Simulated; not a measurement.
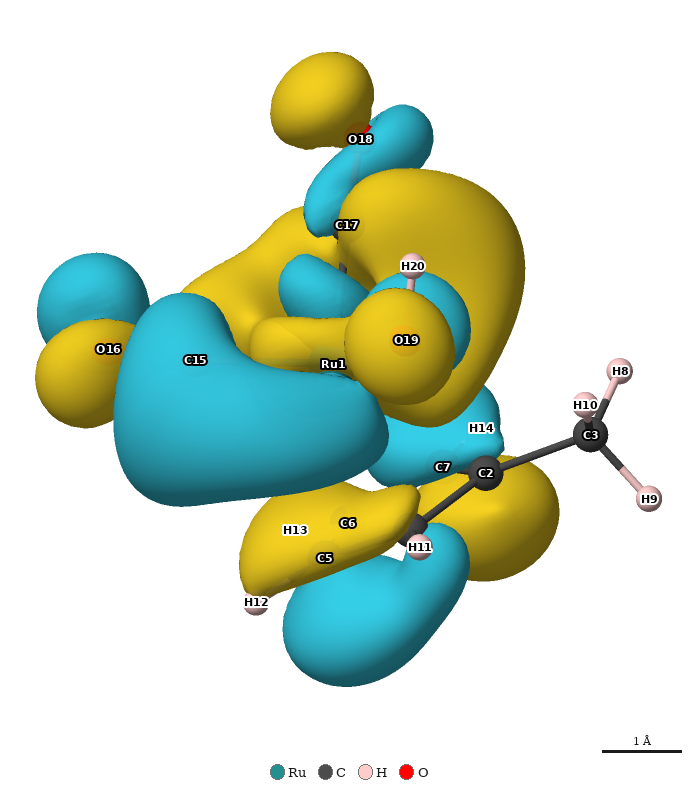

*C2HO3Ru···C6H7 (triplet). The LUMO (α) at ±0.05 Å⁻³ᐟ² (yellow and cyan are the two phases), seen at an oblique angle.*

Geometry: r2SCAN-D4/def2-SVP; core potentials replace the inner electrons of Ru.

Method: UKS PBE0-D4/def2-TZVP.

```json
{"atom": "Ru", "x (Å)": "0.4413", "y (Å)": "-0.2017", "z (Å)": "-1.0951"}
{"atom": "C", "x (Å)": "-0.6814", "y (Å)": "0.0263", "z (Å)": "1.0403"}
{"atom": "C", "x (Å)": "-2.1706", "y (Å)": "0.1008", "z (Å)": "1.0547"}
{"atom": "C", "x (Å)": "0.1052", "y (Å)": "-1.1774", "z (Å)": "1.0375"}
{"atom": "C", "x (Å)": "1.4710", "y (Å)": "-0.8120", "z (Å)": "1.1147"}
{"atom": "C", "x (Å)": "1.5488", "y (Å)": "0.6197", "z (Å)": "1.2238"}
{"atom": "C", "x (Å)": "0.2402", "y (Å)": "1.1266", "z (Å)": "1.1152"}
{"atom": "H", "x (Å)": "-2.5254", "y (Å)": "1.0792", "z (Å)": "0.6972"}
{"atom": "H", "x (Å)": "-2.5563", "y (Å)": "-0.0408", "z (Å)": "2.0797"}
{"atom": "H", "x (Å)": "-2.5942", "y (Å)": "-0.6861", "z (Å)": "0.4138"}
{"atom": "H", "x (Å)": "-0.2951", "y (Å)": "-2.1893", "z (Å)": "0.9755"}
{"atom": "H", "x (Å)": "2.3161", "y (Å)": "-1.5021", "z (Å)": "1.1405"}
{"atom": "H", "x (Å)": "2.4665", "y (Å)": "1.2077", "z (Å)": "1.2609"}
{"atom": "H", "x (Å)": "-0.0457", "y (Å)": "2.1800", "z (Å)": "1.1214"}
{"atom": "C", "x (Å)": "2.2326", "y (Å)": "0.1145", "z (Å)": "-1.6634"}
{"atom": "O", "x (Å)": "3.2647", "y (Å)": "0.1807", "z (Å)": "-2.1811"}
{"atom": "C", "x (Å)": "-0.1127", "y (Å)": "0.9494", "z (Å)": "-2.4062"}
{"atom": "O", "x (Å)": "-0.4961", "y (Å)": "1.7062", "z (Å)": "-3.1950"}
{"atom": "O", "x (Å)": "-1.0783", "y (Å)": "-1.4409", "z (Å)": "-1.4514"}
{"atom": "H", "x (Å)": "-1.5308", "y (Å)": "-1.2409", "z (Å)": "-2.2830"}
```

> Describe this orbital and give its energy.

Its weight (Hirshfeld) is mainly on Ru1 (about 35 %), C15 (about 15 %), C17 (about 10 %), O16 (about 5 %) and C7 (about 5 %). Its energy is −1.49 eV.

Timing: the PBE0-D4/def2-TZVP single point behind this (20 atoms in its input) took 43 s of wall time on 4 threads of Arm Neoverse V2. Launch command: `dft run in.yaml --threads 4 --pin off --events-out ev --progress --plain --max-ram 6963MiB`. The host was shared with other jobs. The program was a development build.
